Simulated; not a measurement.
# Which band structure is which?

SnO₂, SnS₂ and SnSe₂ in single layers of one structure, each from a PBEsol calculation by the program. They differ in one element alone, O, S and Se, which stand in one column of the periodic table. Each panel has its zero at its own valence-band top.

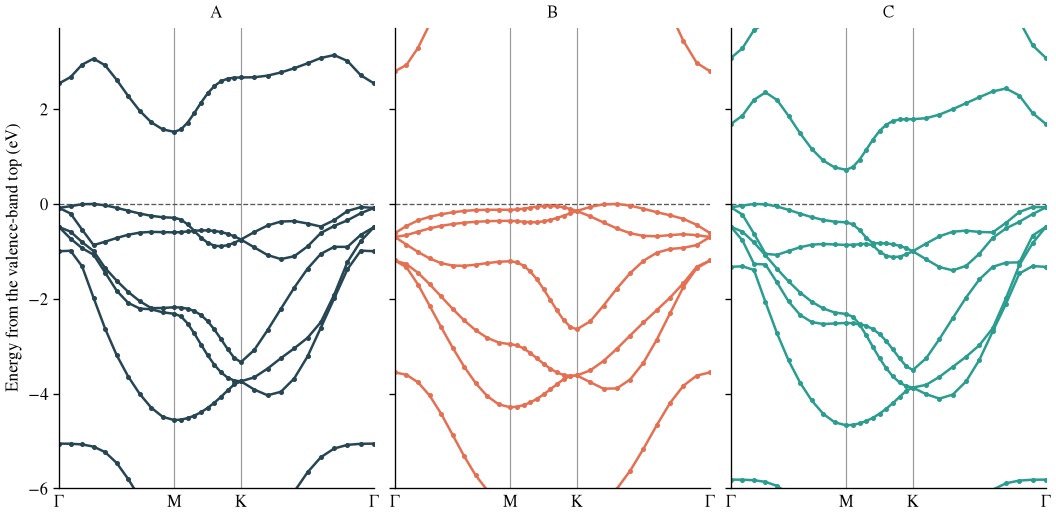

**Which panel shows which compound? The gap falls down the column in these runs.**

A is SnS₂, B is SnO₂ and C is SnSe₂.

| compound | a (Å) | gap on the path (eV) | kind | valence top | conduction bottom |
| --- | --- | --- | --- | --- | --- |
| SnO₂ | 3.19 | 2.80 | indirect | between K and Γ (about 30 % of the way from K) | Γ |
| SnS₂ | 3.62 | 1.52 | indirect | between Γ and M (about 30 % of the way from Γ) | M |
| SnSe₂ | 3.77 | 0.72 | indirect | between Γ and M (about 20 % of the way from Γ) | M |

All three gaps are indirect on this path. Spin–orbit coupling is left out, which matters most for the heaviest of them.

Measured cost of the runs behind these results (SCF and bands, PBEsol, 3 atoms, cutoff 420 eV), on shared hosts:

| formula | k-mesh | hardware | wall time |
| --- | --- | --- | --- |
| SnO2 | 9×9×1 | 4 threads of Arm Neoverse V1 | 2.4 s |
| SnS2 | 6×6×1 | 4 threads of Arm Neoverse V1 | 2.4 s |
| SnSe2 | 6×6×1 | 8 threads of Arm Neoverse V1 | 2.2 s |
